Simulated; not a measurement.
Pt$_{2}$HS$_{4}$: single-point calculation (part 1 of 2)

- system: Pt$_{2}$HS$_{4}$ (slab, 14 atoms in the cell)
- method: DFT PBE+D3(BJ), scalar-relativistic, plane waves, PAW, PAW set soft_1, no spin polarisation

Figures and captions count atoms from 1; the log counts them from 0 in places.

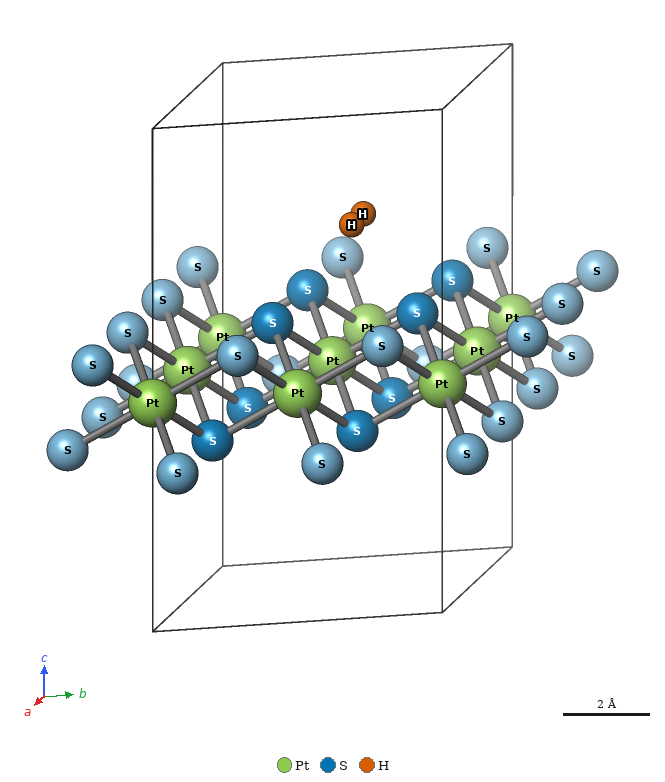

*The structure (ball-and-stick view of the cell of the calculation, with the vacuum cut short, seen slightly off an axis; neighbours outside the cell are drawn fainter). An atom can appear more than once, as a periodic image.*

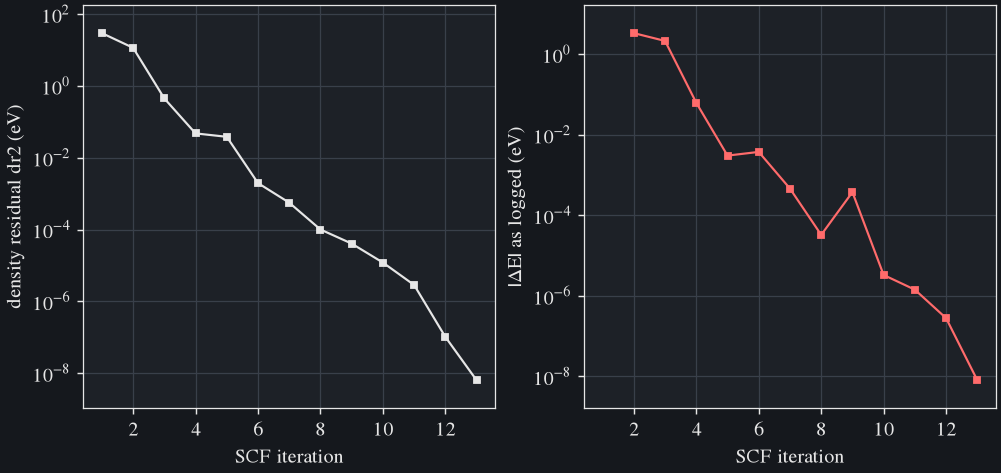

*Convergence of the self-consistent field: density residual dr2 and size of the energy change against the SCF iteration.*

The residual falls at every step.

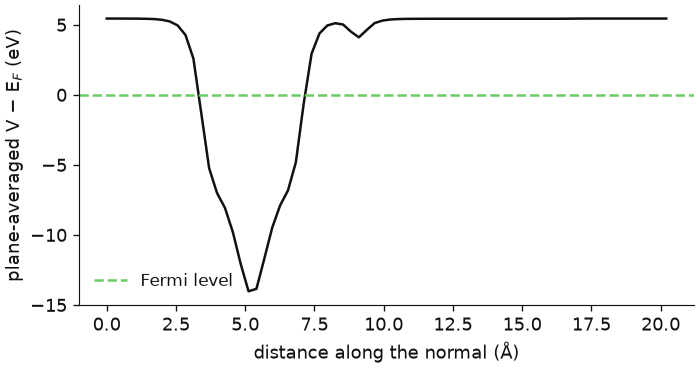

*Plane average of the electrostatic potential energy of an electron across the cell, from the Fermi level.*

The vacuum level lies 5.42 eV above the Fermi level.

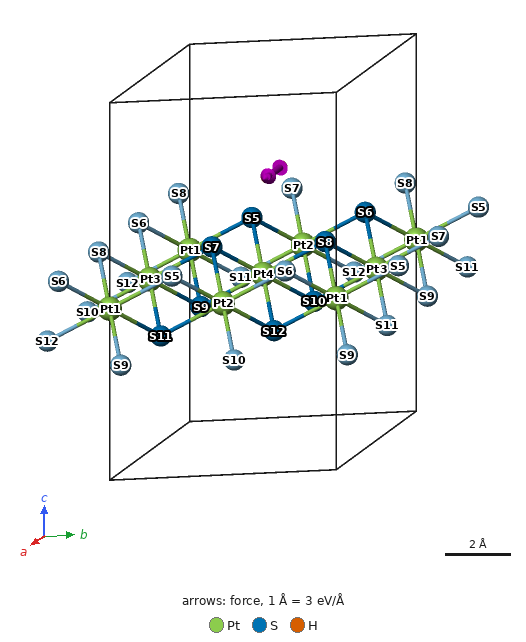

*Forces on the atoms as pink arrows (ball-and-stick view of the cell of the calculation, with the vacuum cut short, seen slightly off an axis; neighbours outside the cell are drawn fainter; atoms are numbered from 1 in the order of the input); the smallest are left out.*

The largest act on H13, H14 (4.63 eV/Å). The geometry is not a stationary point of this energy.

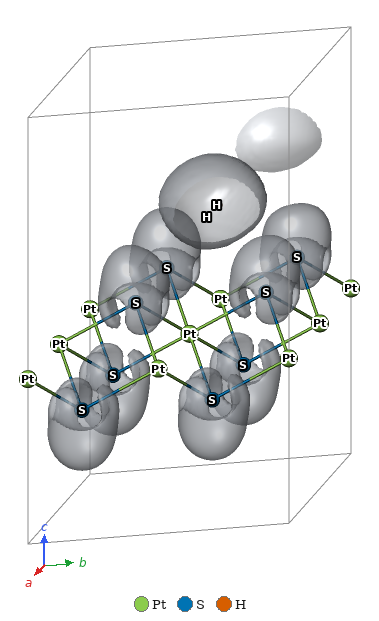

*Isosurface of the ELF at 0.8 (grey), seen slightly off an axis. Core shells and regions of very low density are left out. Sticks mark near contacts.*

Pt–S (2.39 Å): the ELF is about 0.45 at the midpoint. Core electrons are frozen (PAW), so the fields are smoothed inside the atomic spheres.

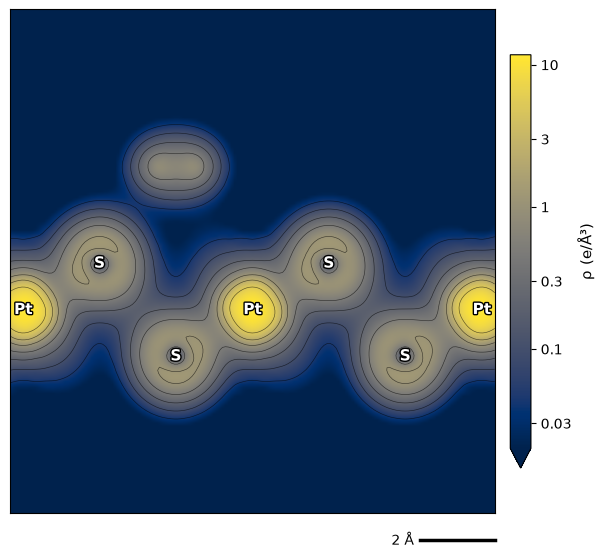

*Valence charge density (pseudo) on the (110) plane of the calculation cell, a cut from vacuum to vacuum.*

The section cuts through Pt and S sites. Pt–S (2.39 Å): ρ at the midpoint is about 0.67 e/Å³. The density dies away to nearly zero in the vacuum.

The input that produced these results follows, with the program's output.

Input file:
```yaml
crystal:
  lattice:
    - [7.0826088352, 0.0, 0.0]
    - [-3.5413044176, 6.1337191764, 0.0]
    - [0.0, 0.0, 20.4838788096]
  atoms:
    - { symbol: Pt, position: [0.0, 0.0, 0.2559056053] }
    - { symbol: Pt, position: [0.0, 0.5, 0.2559056053] }
    - { symbol: Pt, position: [0.5, 0.0, 0.2559056053] }
    - { symbol: Pt, position: [0.5, 0.5, 0.2559056053] }
    - { symbol: S, position: [0.1666666667, 0.3333333333, 0.3165356947] }
    - { symbol: S, position: [0.1666666667, 0.8333333333, 0.3165356947] }
    - { symbol: S, position: [0.6666666667, 0.3333333333, 0.3165356947] }
    - { symbol: S, position: [0.6666666667, 0.8333333333, 0.3165356947] }
    - { symbol: S, position: [0.3333333333, 0.1666666667, 0.1952755158] }
    - { symbol: S, position: [0.3333333333, 0.6666666667, 0.1952755158] }
    - { symbol: S, position: [0.8333333333, 0.1666666667, 0.1952755158] }
    - { symbol: S, position: [0.8333333333, 0.6666666667, 0.1952755158] }
    - { symbol: H, position: [0.7499600999, 0.6666666667, 0.44346478] }
    - { symbol: H, position: [0.9167065668, 0.6666666667, 0.44346478] }
basis:
  ecutwfc: 420
kpoints:
  mp_grid: { grid: [6, 6, 1] }
hamiltonian:
  xc: pbe
  pseudopotentials: { kind: paw, paw: { folder: soft_1 } }
  dispersion: d3bj
scf:
  occupations: { method: gaussian, width: 0.05 }
output:
  forces: true
  eigenvalues: true
  write_density: true
  write_potential: true
  elf: true
  volumetric_format: npy
efield:
  axis: 3
  dipole_correction: true
  ramp_width: 0.04
```

Run as:
```bash
dft run input.yaml --threads 2 --pin off --max-ram 6144MiB --backend cpu --events-out ev --progress --plain --runs-dir out
```

Output:
```
Engine: dft, x86_64-unknown-linux-gnu
Pseudopotentials: kind: paw
Pseudopotential: Pt, paw, valence charge 18, recommended cutoff 420 eV (normal), [file]
Pseudopotential: S, paw, valence charge 6, recommended cutoff 420 eV (normal), [file]
Pseudopotential: H, paw, valence charge 1, recommended cutoff 420 eV (normal), [file]
Functional definition: PBE
  parameter kappa = 0.804
  parameter beta = 0.06672455060314922
  exchange = pbe_x(kappa = kappa, mu = beta*pi^2/3)
  correlation = pbe_c(beta = beta)
Crystal: 14 atoms, lattice volume = 889.876 Å³
Basis set: ecut = 420 eV, 17463 PW (Γ), exchange–correlation on 96×96×288 points (8 copies of the dense FFT grid, shifted against one another)
Bands: 75, of which v1, the nominal top of the filled ones, is band 61 counted from 1 (60 counted from 0)
Symmetry: 2 space group operations
Space group: Cm (ITA 8), of the structure as read, at distance tolerance 9.6e-5 Å
k-points: 13 of 36 (time reversal used)
Non-local potential: Pt, projectors of the file, l = 0: 3, l = 1: 2, l = 2: 2, l = 3: 1
Non-local potential: S, projectors of the file, l = 0: 2, l = 1: 2, l = 2: 1
Non-local potential: H, projectors of the file, l = 0: 2, l = 1: 1
PAW form: soft (Blöchl's): semilocal exchange-correlation on the pseudo side does not see the compensation charge
PAW one-centre angular grid: Pt, 590 points (default); XC on 64 Gauss nodes
PAW one-centre angular grid: S, 110 points (default); XC on 64 Gauss nodes
PAW one-centre angular grid: H, 110 points (default); XC on 64 Gauss nodes
Initial wavefunctions: pseudopotential atomic-orbital guess
Functional: x = pbe(κ = 0.804, μ = 0.2195149727645171), c = pbe(β = 0.06672455060314922)
```

Timing: the PBE+D3(BJ) single point behind this (14 atoms in its input) took 44 s on 2 threads of Intel Xeon Platinum 8488C (Sapphire Rapids), with a peak memory of 1.5 GiB. The host was shared with other jobs. The program was a development build.
